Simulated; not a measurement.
# Simulated STM of Au(110) with every third atom of each close-packed row removed, part 2 of 3

What would an STM show on Au(110) with every third atom of each close-packed row removed at several biases?

Plane-wave DFT, PBE, built-in PAW (the session's first sound run).

So far, work function, upper face (eV): step 2 (relaxation) 5.00.

### Step 3. Images and spectra

This step: plane-wave DFT, PBE, built-in PAW; Tersoff-Hamann images.

In the Tersoff-Hamann model the current follows the density of the states between the Fermi level and the bias, at the tip's place. That density is a faint tail, so the mesh is dense, empty bands are added and converged tightly, and narrow windows give the spectrum.

File input.yaml:

```yaml
crystal:
  lattice:
    - [4.08, 0.0, 0.0]
    - [0.0, 8.6549870017, 0.0]
    - [0.0, 0.0, 22.7699913345]
  atoms:
    - { symbol: Au, position: [0.0, 1.7e-09, 0.3732983415] }
    - { symbol: Au, position: [0.0, 0.3333333317, 0.3732983415] }
    - { symbol: Au, position: [0.0, 0.6666666667, 0.3732983415] }
    - { symbol: Au, position: [0.5, 0.1666666667, 0.4366491707] }
    - { symbol: Au, position: [0.5, 0.5000000017, 0.4366491707] }
    - { symbol: Au, position: [0.5, 0.8333333317, 0.4366491707] }
    - { symbol: Au, position: [0.0, -0.0017386751, 0.5028071339] }
    - { symbol: Au, position: [0.0, 0.3350720084, 0.5028071339] }
    - { symbol: Au, position: [0.0, 0.6666666667, 0.5103825296] }
    - { symbol: Au, position: [0.5, 0.1666666667, 0.5718763463] }
    - { symbol: Au, position: [0.5, 0.5053642395, 0.5746337479] }
    - { symbol: Au, position: [0.5, 0.8279690938, 0.5746337479] }
    - { symbol: Au, position: [0.0, -0.0011053409, 0.6279942131] }
    - { symbol: Au, position: [0.0, 0.3344386743, 0.6279942131] }
kpoints:
  mp_grid: { grid: [14, 8, 1] }
hamiltonian:
  xc: pbe
scf:
  occupations: { method: fermi_dirac, width: 0.05 }
  convergence: { dr2_threshold: 1.0e-09 }
  n_extra_bands: 28
efield:
  axis: 3
  dipole_correction: true
  ramp_position: 0.97
  ramp_width: 0.06
output:
  band_densities:
    - { e_range: [-0.3, 0] }
    - { e_range: [-1.0, 0] }
    - { e_range: [-2.0, 0] }
    - { e_range: [0, 0.3] }
    - { e_range: [0, 1.0] }
    - { e_range: [0, 2.0] }
    - { e_range: [-2.0, -1.8] }
    - { e_range: [-1.8, -1.6] }
    - { e_range: [-1.6, -1.4] }
    - { e_range: [-1.4, -1.2] }
    - { e_range: [-1.2, -1.0] }
    - { e_range: [-1.0, -0.8] }
    - { e_range: [-0.8, -0.6] }
    - { e_range: [-0.6, -0.4] }
    - { e_range: [-0.4, -0.2] }
    - { e_range: [-0.2, 0.0] }
    - { e_range: [0.0, 0.2] }
    - { e_range: [0.2, 0.4] }
    - { e_range: [0.4, 0.6] }
    - { e_range: [0.6, 0.8] }
    - { e_range: [0.8, 1.0] }
    - { e_range: [1.0, 1.2] }
    - { e_range: [1.2, 1.4] }
    - { e_range: [1.4, 1.6] }
    - { e_range: [1.6, 1.8] }
    - { e_range: [1.8, 2.0] }
  band_residual_tolerance: 0.0001
  dos: { projected: true, e_range: [-5, 4] }
  write_potential: true
  write_density: true
  volumetric_format: npy
```

The run is started by

```sh
dft run input.yaml --threads 4 --pin off --max-ram 6144MiB --backend cpu --events-out ev --progress --plain --runs-dir out
```

Numbers of over 12 decimals in the logs are rounded to 6 here.

The program printed:

```text
[...]
Crystal: 14 atoms, lattice volume = 804.062 Å³
Basis set: ecut = 420 eV, 15665 PW (Γ)
Bands: 161, of which v1, the nominal top of the filled ones, is band 133 counted from 1 (132 counted from 0)
Symmetry: 4 space group operations
[...]
k-points: 40 of 112
[...]
SCF iter   1: F=—  HF=-184086.386310 eV  |F-HF|=—  |Δ(HF+E_count)|=         —  Δρ=1.84e-3  dr2=1.92e-1  ethr=1.77e-3  p=0.008 e·Å  D=1.91e-3 V/Å  ΔV_dip=-0.04 eV  dr2_dipole=7.59e-3  V_vac-E_F(+/−)=4.68/4.72 eV  ⟨swp⟩=7.0  Hψ=26127  notcnv=0  defer=398
[...]
SCF iter  10: F=-184086.406867 eV  HF=-184086.406867 eV  |F-HF|=6.40e-10  |Δ(HF+E_count)|=   4.92e-9  Δρ=1.34e-7  dr2=1.36e-10  ethr=1.00e-12  p=0.012 e·Å  D=2.65e-3 V/Å  ΔV_dip=-0.06 eV  dr2_dipole=1.05e-13  V_vac-E_F(+/−)=4.98/5.04 eV  ⟨swp⟩=22.9  Hψ=30780  notcnv=0
SCF 1 converged in 10 iterations: F = -184086.406867 eV  dr2 = 1.36e-10
[...]
WARN: The input density's exchange-correlation potential varies sharply where the density is thin. Do not read a vacuum level from v_tot or v_xc, or from such a field of the output density. On a cell that repeats whose density bears no net charge and no dipole along the vacuum's axis use v_es (v_loc + v_h of the components); under efield.dipole_correction with no amplitude use v_es + v_field, which holds any external [...]
SCF converged after 10 iterations
Free energy (F): -184086.406867 eV
[...]
Internal energy: -184086.374239 eV  (E = F + TS)
E sigma→0 (E₀):  -184086.390553 eV
Entropy (-TS):   -0.032628 eV (-2.331 meV/atom)
Fermi energy:    2.511494 eV
Dipole field:    D = 0.002653 V/Å  (p = 0.011790 e·Å, saw-weighted, corrected)
Work function:   Φ+ = 4.9789 eV   Φ− = 5.0393 eV
[...]
--- Band table (eV; the first three rows and the last of 40) ---
  k-point 0: bands = [... 129 lower, 0.9417, 1.0490, 1.2035, 1.3949, 2.7117, 2.7666, 3.5409, 5.3178, ... 24 higher]
  k-point 1: bands = [... 129 lower, 1.0663, 1.0778, 1.1791, 1.4483, 2.3933, 3.1114, 3.6427, 4.9722, ... 24 higher]
  k-point 2: bands = [... 129 lower, 1.1435, 1.3225, 1.5157, 1.7655, 2.1835, 3.3968, 3.9476, 4.3771, ... 24 higher]
  k-point 39: bands = [... 129 lower, 1.0373, 1.8293, 2.0746, 2.1966, 2.5841, 3.3898, 3.4565, 3.6759, ... 24 higher]
--- Band densities, each state counted as filled ---
  window                                       electrons  max residual (eV)  cut levels
  e_range: [-0.3, 0]                            1.500000             3.6e-6           0
  e_range: [-1, 0]                              4.589286             3.6e-6           0
  e_range: [-2, 0]                             23.696429             3.6e-6           0
  e_range: [0, 0.3]                             0.928571             1.9e-5           0
  e_range: [0, 1]                               4.446429             5.0e-5           0
  e_range: [0, 2]                               9.517857             5.0e-5           0
  e_range: [-2, -1.8]                           7.732143             1.0e-6           0
  e_range: [-1.8, -1.6]                         6.678571             1.0e-6           0
  e_range: [-1.6, -1.4]                         2.500000             1.0e-6           0
  e_range: [-1.4, -1.2]                         0.982143             7.9e-7           0
  e_range: [-1.2, -1]                           1.214286             9.6e-7           0
  e_range: [-1, -0.8]                           0.892857             9.3e-7           0
  e_range: [-0.8, -0.6]                         0.946429             9.0e-7           0
  e_range: [-0.6, -0.4]                         0.767857             8.4e-7           0
  e_range: [-0.4, -0.2]                         1.053571             9.1e-7           0
  e_range: [-0.2, 0]                            0.928571             3.6e-6           0
  e_range: [0, 0.2]                             0.500000             1.8e-5           0
  e_range: [0.2, 0.4]                           1.089286             1.9e-5           0
  e_range: [0.4, 0.6]                           0.946429             5.0e-5           0
  e_range: [0.6, 0.8]                           0.821429             2.6e-5           0
  e_range: [0.8, 1]                             1.089286             4.9e-5           0
  e_range: [1, 1.2]                             0.946429             4.9e-5           0
  e_range: [1.2, 1.4]                           1.160714             3.1e-5           0
  e_range: [1.4, 1.6]                           1.214286             2.0e-5           0
  e_range: [1.6, 1.8]                           0.821429             3.2e-5           0
  e_range: [1.8, 2]                             0.928571             2.5e-5           0
```

Run time: 3 min. Hardware: 4 threads of Arm Neoverse V2, shared host; peak memory 4.5 GiB.

In the SCF lines HF is the Harris–Foulkes energy and dr2 the Hartree energy of the density residual, in eV; the loop may stop once dr2 is under the threshold and the program's other checks hold. Hψ counts applications of the Hamiltonian.

Numbers from this step:

- energy at zero smearing: -184086.3906 eV
- work function, upper face: 4.979 eV
- work function, lower face: 5.039 eV
- dipole along the normal: 0.01179 e·Å
- decay constant at -0.3 V: 1.264 Å⁻¹
- decay constant at -1 V: 1.265 Å⁻¹
- decay constant at -2 V: 1.294 Å⁻¹
- decay constant at +0.3 V: 1.232 Å⁻¹
- decay constant at +1 V: 1.123 Å⁻¹
- decay constant at +2 V: 1.040 Å⁻¹
- step between the vacuum levels: -0.06042 eV

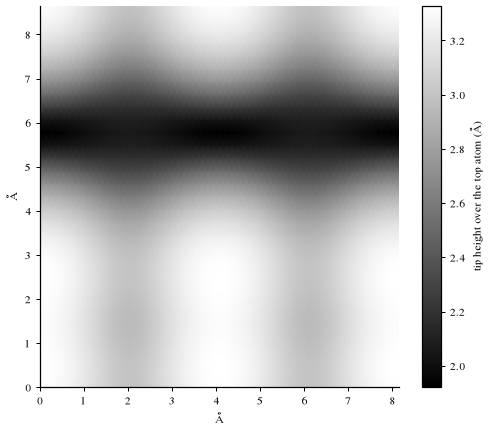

Tip height over the top atom over a1 and a2. Constant current at the density 1.560e-04 e/Å^3, sample bias +1 V. The cell is repeated, with its origin at the lower left corner.

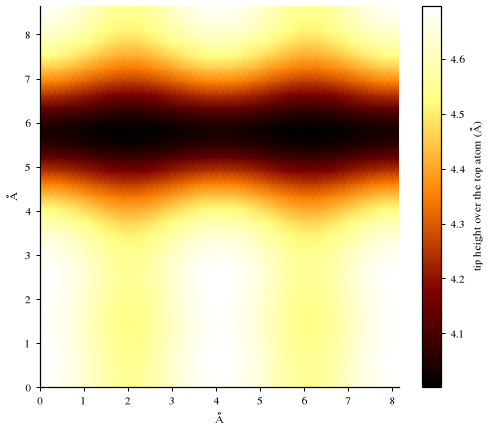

Tip height over the top atom over a1 and a2. Constant current at the density 8.376e-07 e/Å^3, sample bias -0.3 V. The cell is repeated, with its origin at the lower left corner.

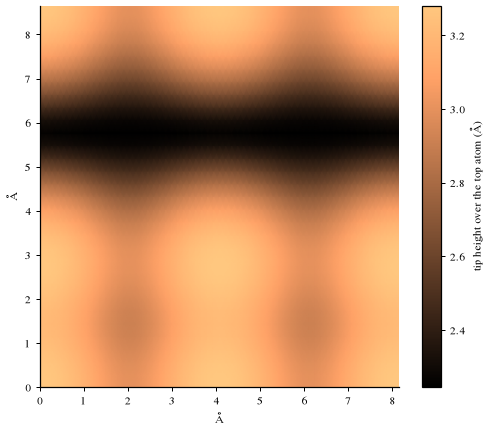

Tip height over the top atom over a1 and a2. Constant current at the density 1.105e-04 e/Å^3, sample bias -1 V. The cell is repeated, with its origin at the lower left corner.

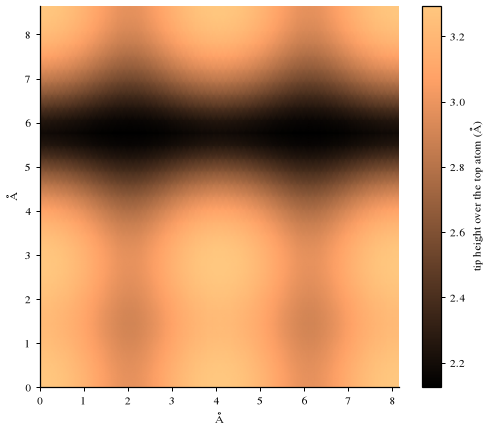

Tip height over the top atom over a1 and a2. Constant current at the density 1.935e-04 e/Å^3, sample bias -2 V. The cell is repeated, with its origin at the lower left corner.

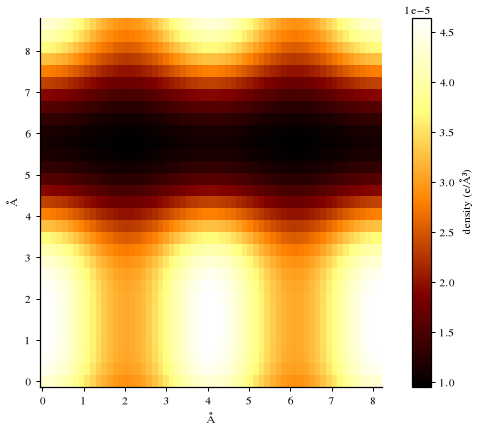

Density over a1 and a2. Constant height 4.5 Å over the top atom, sample bias +2 V. The cell is repeated, with its origin at the lower left corner.

Table of local density of states 4 A over the top atom by energy, zero at the Fermi level; values in e/(Å³ eV):

```csv
energy (eV),mean over the cell,over Au (atom 13)
-1.90,3.7e-6,8.9e-6
-1.70,3.4e-6,8.1e-6
-1.50,2.2e-6,4.1e-6
-1.30,3.0e-6,5.2e-6
-1.10,1.6e-5,2.8e-5
-0.90,1.0e-5,1.8e-5
-0.70,1.1e-5,2.0e-5
-0.50,5.9e-6,1.0e-5
-0.30,8.5e-6,1.5e-5
-0.10,9.8e-6,1.7e-5
0.10,4.4e-6,7.2e-6
0.30,1.3e-5,2.3e-5
0.50,7.7e-6,1.3e-5
0.70,1.8e-5,3.4e-5
0.90,4.1e-5,7.2e-5
1.10,4.9e-5,7.9e-5
1.30,9.6e-5,1.6e-4
1.50,6.1e-5,1.1e-4
1.70,4.1e-5,7.2e-5
1.90,5.5e-5,9.7e-5
```

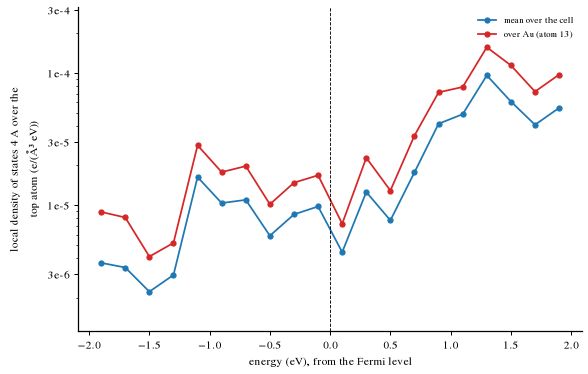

Local density of states 4 A over the top atom against energy.

States from 0 to 0.3 eV. Planar mean of the window's density against height over the top atom:

```csv
height over the top atom (Å),planar mean of the window's density (e/Å³)
1.50,6.2e-4
1.75,3.7e-4
2.00,2.2e-4
2.25,1.2e-4
2.50,7.0e-5
2.75,3.9e-5
3.00,2.2e-5
3.25,1.2e-5
3.50,6.5e-6
3.75,3.5e-6
4.00,1.9e-6
4.25,1.0e-6
4.50,5.5e-7
4.75,3.0e-7
5.00,1.6e-7
5.25,8.5e-8
5.50,4.5e-8
5.75,2.4e-8
6.00,1.3e-8
6.25,7.0e-9
6.50,3.8e-9
6.75,2.0e-9
```

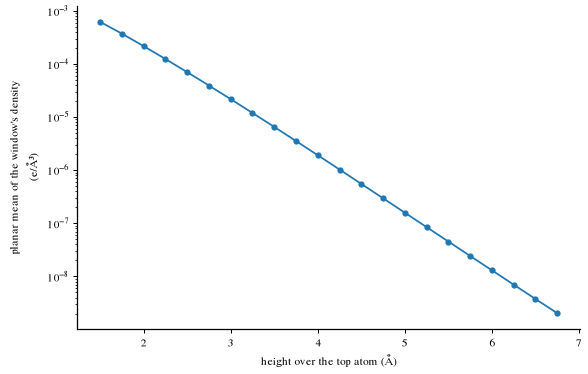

Planar mean of the window's density against height over the top atom.

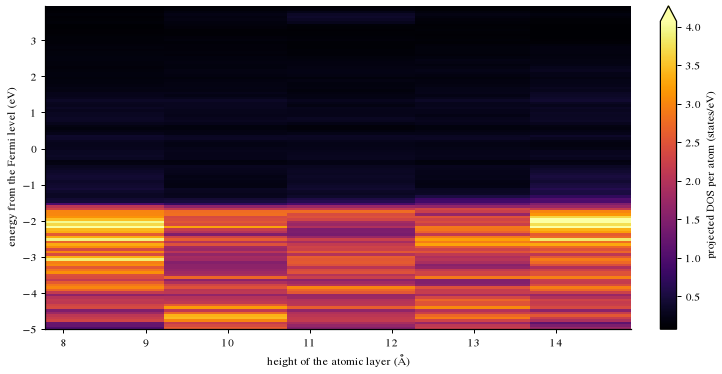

Projected DOS per atom over height of the atomic layer and energy from the Fermi level. Layers: Au3 Au3 Au3 Au3 Au2 from below.

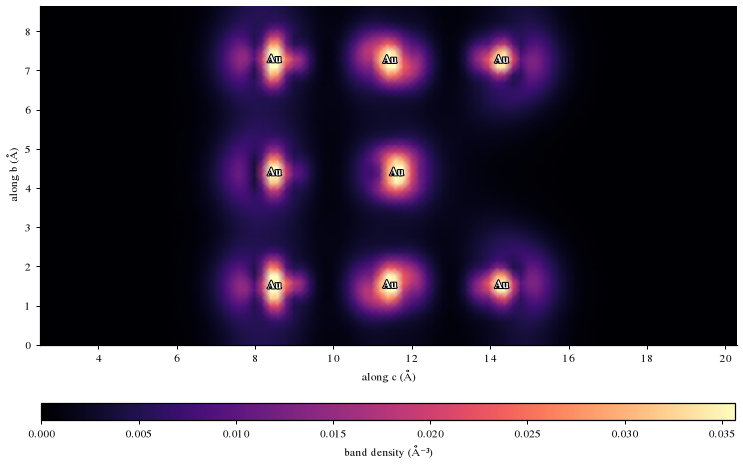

Band density in the cb plane at fractional x = 0.000, with atoms of Au within 0.2 Å of it. The map starts off the cell's origin, so that atoms lie inside it. The far vacuum is left out of the map.

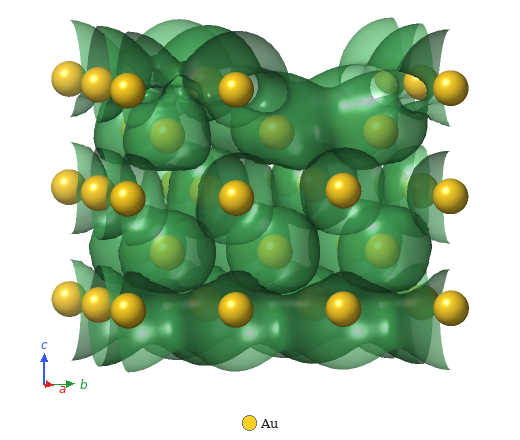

Surface of band density = 0.0036 Å⁻³, which holds about 70 % of the integral of its size. 2×1×1 cells are drawn.

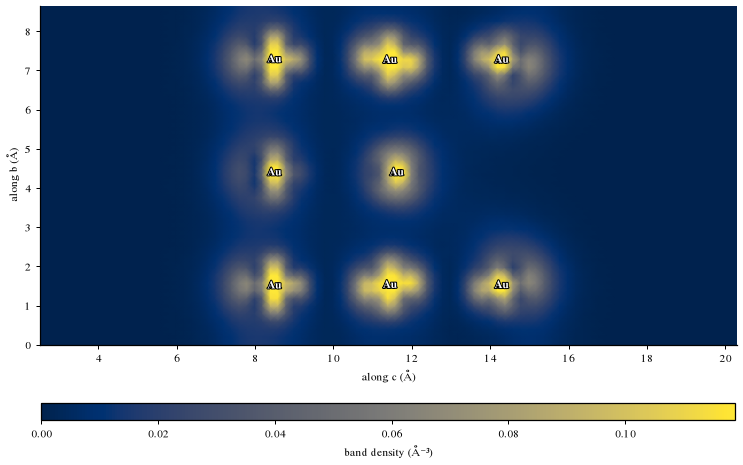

Band density in the cb plane at fractional x = 0.000, with atoms of Au within 0.2 Å of it. The map starts off the cell's origin, so that atoms lie inside it. The far vacuum is left out of the map.

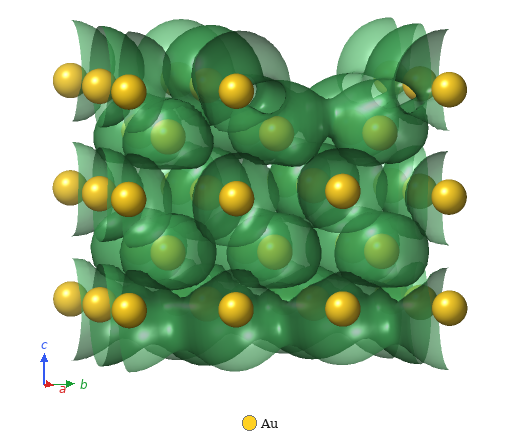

Surface of band density = 0.011 Å⁻³, which holds about 70 % of the integral of its size. 2×1×1 cells are drawn.

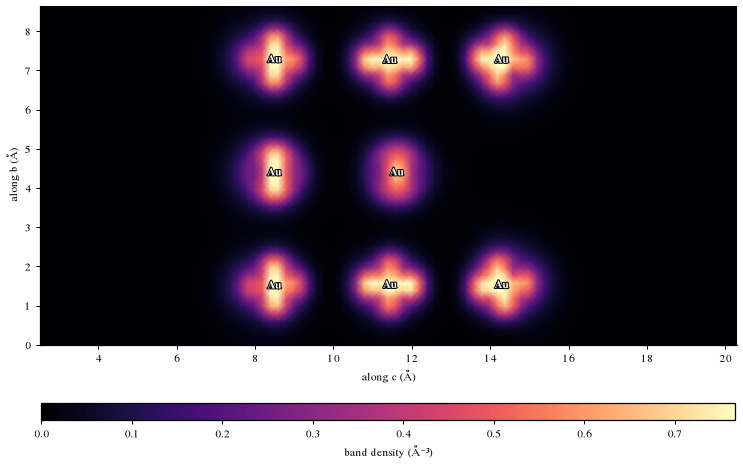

Band density in the cb plane at fractional x = 0.000, with atoms of Au within 0.2 Å of it. The map starts off the cell's origin, so that atoms lie inside it. The far vacuum is left out of the map.

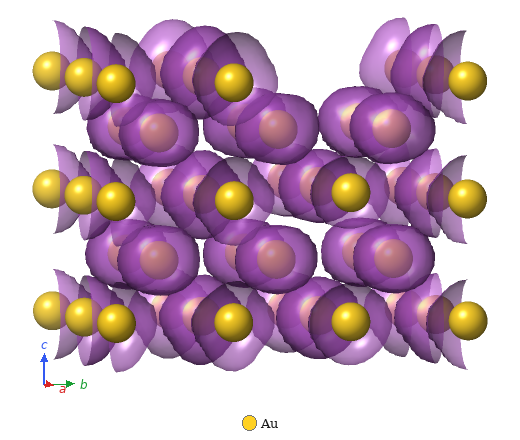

Surface of band density = 0.11 Å⁻³, which holds about 70 % of the integral of its size. 2×1×1 cells are drawn.

By hand: a state at energy E under a flat barrier decays with κ = 0.512 √(barrier in eV) Å⁻¹. For the window at +0.3 V the mean barrier is 4.98 − (+0.15) = 4.83 eV, so κ = 1.13 Å⁻¹ for states at the zone centre; the fit gives 1.23 Å⁻¹. It is larger, as for states with momentum along the surface, which decay faster.

Over the biases and setpoints the corrugation runs from 0.70 to 1.4 Å.

(Part 2 of 3 ends here.)

[Logs are printed without paths, hosts, clocks, repeated set-up lines and the standing remarks that a program may print on its own settings, such as how far it seeks lower states.]

[Hosts, paths, dates, database ids (printed as entryN), source tags and the programs' standing remarks are cut or masked in the printed files.]
